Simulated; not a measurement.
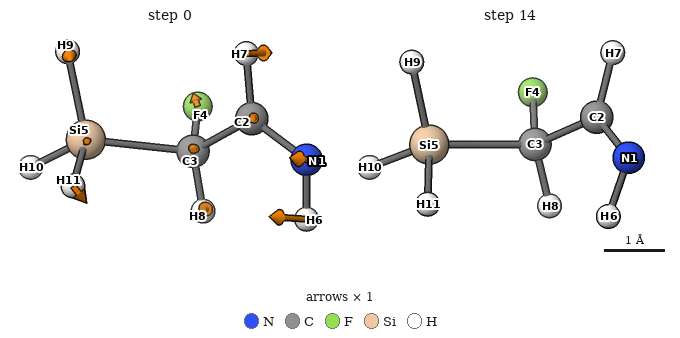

The structure of C₂H₆FNSi (coarse preliminary run) before (left) and after (right) a relaxation, at one scale. The orange arrows give the displacements, at their true length.

The picture is a ball-and-stick view, seen at a tilt.

The start comes from a force field.

Method: RKS PBE-D4/def2-SVP. (force threshold 0.03 eV/Å; at most 200 steps)

**Summarise the run.**

The atom that moves furthest after the best rigid fit is H6 (0.84 Å). Largest moves by element: H 0.84 Å, N 0.42 Å, F 0.26 Å, C 0.21 Å, Si 0.13 Å. Some distances before and after: C3–H8 1.038 → 1.116 Å, C3–Si5 1.876 → 1.933 Å, Si5–H10 1.455 → 1.501 Å, N1–C2 1.242 → 1.280 Å. Bond angles that change, for instance: N1–C2–C3 122.8° → 128.1°, C2–N1–H6 115.2° → 110.4°, C3–C2–H7 117.2° → 113.2°. Among other motions, groups turn about C2–C3 by about 40°. The energy falls by 35.8 kJ/mol in 13 accepted moves (14 points after the start). The largest force component goes from 2.8 to 0.019 eV/Å. The line search rejected the trial step at point 9 of the run, counted from 0.

Cost: the run behind this (11 atoms in its input) took 16 s of wall time on 4 threads of Arm Neoverse V2. Launch command: `dft run in.yaml --threads 4 --pin off --events-out ev --progress --plain --max-ram 10444MiB`. The host was shared, so the time is rough. The program was a development build.
